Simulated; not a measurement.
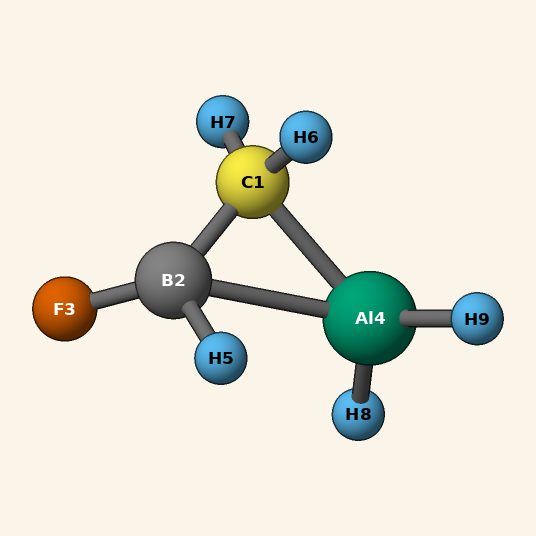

The questions are on Mulliken charges. The computed structure is the end point of a PBE-D4/def2-SVP optimisation. No frequency run is at hand to confirm it as a minimum. Level of theory: RKS PBE-D4/def2-SVP.

List the Mulliken charges.

| atom | value (e) |
| --- | --- |
| C1 | −0.26 |
| B2 | 0.09 |
| F3 | −0.05 |
| Al4 | 0.38 |
| H5 | −0.08 |
| H6 | 0.10 |
| H7 | 0.07 |
| H8 | −0.12 |
| H9 | −0.12 |

Mulliken values depend strongly on the basis set and can even reverse the polarity of a bond.

Time and hardware: the run behind this (9 atoms in its input) needed 29 s of wall time on 2 threads of Arm Neoverse V2. The host was shared, and the program was a development build.
